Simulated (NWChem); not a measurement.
# Single-point calculation of GaCl

The run: single-point calculation of GaCl, multiplicity 3. Method and program: PBE/cc-pVTZ, UKS (NWChem 7.3.0).

The run did not end well. The geometry is that of the parent species in another charge or spin state. The geometry comes from this level: PBE0-D4/def2-TZVP.

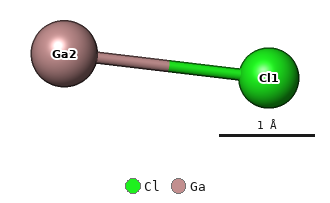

**Figure 1.** The structure (ball-and-stick view, seen at a tilt; atoms are numbered from 1 in the order of the input). Sticks mark near contacts. Bond lengths as drawn: Cl–Ga 2.22 Å.

**Input file**
```
start clga
title "ClGa"
memory 2200 mb

geometry units angstrom noautosym nocenter noautoz
Cl     0.000000     0.000000    -0.023560
Ga     0.000000     0.000000     2.192160
end

basis "ao basis" spherical bse
* library cc-pVTZ
end

dft
xc xpbe96 cpbe96
mult 3
grid xfine
convergence energy 1e-08
maxiter 100
mulliken
print low
end

task dft energy
```

Run on 1 thread of AMD EPYC (Zen 3), 24 GiB of memory available, shared host.

Launched with:
```bash
nwchem clga.nw > clga.out
```

**Output**
```
Northwest Computational Chemistry Package (NWChem) 7.3.0
             --------------------------------------------------------

           Job information
           ---------------

    nwchem branch   = 7.3.0
    use scalapack   = T
    input           = clga.nw
    prefix          = clga.
    data base       = ./clga.db
    status          = startup
    nproc           =        1

           Memory information
           ------------------

    heap     =     72089598 doubles =      550.0 Mbytes
    stack    =     72089595 doubles =      550.0 Mbytes
    global   =    144179200 doubles =     1100.0 Mbytes (distinct from heap & stack)
    total    =    288358393 doubles =     2200.0 Mbytes
    verify   = yes
    hardfail = no

           Directory information
           ---------------------

  0 permanent = .
  0 scratch   = .

                                NWChem Input Module
                                -------------------

                                       ClGa
                                       ----

 Scaling coordinates for geometry "geometry" by  1.889725989
 (inverse scale =  0.529177249)

                             Geometry "geometry" -> ""
                             -------------------------

 Output coordinates in angstroms (scale by  1.889725989 to convert to a.u.)

  No.       Tag          Charge          X              Y              Z
 ---- ---------------- ---------- -------------- -------------- --------------
    1 Cl                  17.0000     0.00000000     0.00000000    -0.02356000
    2 Ga                  31.0000     0.00000000     0.00000000     2.19216000

      Atomic Mass
      -----------

      Cl                34.968850
      Ga                68.925700

 Effective nuclear repulsion energy (a.u.)     125.8626587398

            Nuclear Dipole moment (a.u.)
            ----------------------------
        X                 Y               Z
 ---------------- ---------------- ----------------
     0.0000000000     0.0000000000   127.6631603639

            XYZ format geometry
            -------------------
     2
 geometry
 Cl                    0.00000000     0.00000000    -0.02356000
 Ga                    0.00000000     0.00000000     2.19216000

 ==============================================================================
                                internuclear distances
 ------------------------------------------------------------------------------
       center one      |      center two      | atomic units |  angstroms
 ------------------------------------------------------------------------------
    2 Ga               |   1 Cl               |     4.18710  |     2.21572
 ------------------------------------------------------------------------------
                         number of included internuclear distances:          1
 ==============================================================================

 Summary of "ao basis" -> "" (spherical)
 ------------------------------------------------------------------------------
       Tag                 Description            Shells   Functions and Types
 ---------------- ------------------------------  ------  ---------------------
 *                          cc-pVTZ                   on all atoms

  pbe96 is a nonlocal functional; adding pw91lda local functional.

                                 NWChem DFT Module
                                 -----------------

                                       ClGa

                      Basis "ao basis" -> "ao basis" (spherical)
                      -----
  [basis functions not shown]

 Summary of "ao basis" -> "ao basis" (spherical)
 ------------------------------------------------------------------------------
       Tag                 Description            Shells   Functions and Types
 ---------------- ------------------------------  ------  ---------------------
 Cl                         cc-pVTZ                 12       34   5s4p2d1f
 Ga                         cc-pVTZ                 15       43   6s5p3d1f

  Caching 1-el integrals
   Time after variat. SCF:      9.3

     ---------------------------------------------
      Total Density - Mulliken Population Analysis
     ---------------------------------------------

    Atom       Charge   Shell Charges
 -----------   ------   -------------------------------------------------------
    1 Cl  17    17.35   2.00  1.88  0.20  1.20  0.66  5.82  1.09  2.98  1.50  0.00  0.02  0.00
    2 Ga  31    30.65   2.00  2.00  2.01  0.31  0.73  0.31  6.00  0.01  5.99  0.45  0.78  9.61  0.41  0.03  0.02

     --------------------------------------------
      Spin Density - Mulliken Population Analysis
     --------------------------------------------

    Atom       Charge   Shell Charges
 -----------   ------   -------------------------------------------------------
    1 Cl  17     0.27   0.00 -0.00  0.00  0.01 -0.00  0.00  0.07  0.17  0.02  0.00  0.01  0.00
    2 Ga  31     1.73  -0.00  0.00 -0.00  0.12  0.31  0.21 -0.00  0.01 -0.00  0.33  0.74  0.00  0.00  0.00  0.00
   Time prior to 1st pass:      9.3

           Memory utilization after 1st SCF pass:
           Heap Space remaining (MW):       36.69            36685606
          Stack Space remaining (MW):       72.09            72088844

   convergence    iter        energy       DeltaE   RMS-Dens  Diis-err    time
 ---------------- ----- ----------------- --------- --------- ---------  ------
 d= 0,ls=0.0,diis     1  -2384.5116644219 -2.51D+03  1.06D-02  1.37D-01    20.1
                                                     1.31D-02  1.16D-01
 d= 0,ls=0.5,diis     2  -2384.2503937020  2.61D-01  3.10D-03  3.31D-01    31.0
                                                     2.62D-03  2.24D-01
 d= 0,ls=0.5,diis     3  -2384.3958730332 -1.45D-01  2.64D-03  9.88D-02    41.9
                                                     2.07D-03  5.72D-02
 d= 0,ls=0.5,diis     4  -2384.4530716287 -5.72D-02  1.47D-03  2.79D-02    52.8
                                                     1.01D-03  1.65D-02
 d= 0,ls=0.5,diis     5  -2384.4710046806 -1.79D-02  8.23D-04  7.10D-03    63.7
                                                     5.37D-04  3.85D-03
  Resetting Diis
 d= 0,ls=0.5,diis     6  -2384.4756831945 -4.68D-03  5.21D-04  2.32D-03    74.6
                                                     2.75D-04  1.11D-03
 d= 0,ls=0.5,diis     7  -2384.4774266230 -1.74D-03  4.32D-04  7.21D-04    85.7
                                                     2.65D-04  2.96D-04
 d= 0,ls=0.5,diis     8  -2384.4781362563 -7.10D-04  2.39D-04  1.68D-04    96.6
                                                     1.47D-04  9.08D-05
 d= 0,ls=0.5,diis     9  -2384.4782763477 -1.40D-04  1.36D-04  3.69D-05   107.7
                                                     9.62D-05  1.82D-05
 d= 0,ls=0.5,diis    10  -2384.4783165849 -4.02D-05  7.51D-05  1.45D-05   118.7
                                                     4.56D-05  4.70D-06
 d= 0,ls=0.5,diis    11  -2384.4783318242 -1.52D-05  4.66D-05  6.96D-06   129.8
                                                     2.37D-05  1.44D-06
 d= 0,ls=0.5,diis    12  -2384.4783388327 -7.01D-06  3.22D-05  3.28D-06   140.9
                                                     1.47D-05  4.63D-07
 d= 0,ls=0.5,diis    13  -2384.4783422056 -3.37D-06  2.18D-05  1.55D-06   152.1
                                                     9.72D-06  2.22D-07
 d= 0,ls=0.5,diis    14  -2384.4783437871 -1.58D-06  1.50D-05  7.01D-07   163.1
                                                     6.43D-06  9.78D-08
 d= 0,ls=0.5,diis    15  -2384.4783445093 -7.22D-07  1.00D-05  3.14D-07   174.1
                                                     4.53D-06  4.74D-08
 d= 0,ls=0.5,diis    16  -2384.4783448310 -3.22D-07  6.79D-06  1.43D-07   185.2
                                                     2.98D-06  2.24D-08
 d= 0,ls=0.5,diis    17  -2384.4783449773 -1.46D-07  4.64D-06  6.34D-08   196.2
                                                     2.08D-06  1.03D-08
 d= 0,ls=0.5,diis    18  -2384.4783450451 -6.78D-08  3.13D-06  2.79D-08   207.4
                                                     1.65D-06  5.86D-09
 d= 0,ls=0.5,diis    19  -2384.4783450792 -3.41D-08  2.11D-06  1.23D-08   218.2
                                                     1.53D-06  4.90D-09
 d= 0,ls=0.5,diis    20  -2384.4783451011 -2.19D-08  1.44D-06  6.02D-09   229.2
                                                     1.70D-06  6.17D-09
 d= 0,ls=0.5,diis    21  -2384.4783451229 -2.18D-08  9.67D-07  3.74D-09   240.1
                                                     2.11D-06  9.69D-09
 d= 0,ls=0.5,diis    22  -2384.4783451532 -3.03D-08  6.60D-07  4.18D-09   251.2
                                                     2.72D-06  1.64D-08
```

**Outcome**

- outcome: stopped at the time limit
- wall time: 4.3 min
- peak memory: 0.13 GiB

**Diagnosis**

The run was cut off by its time limit, so the output is incomplete.
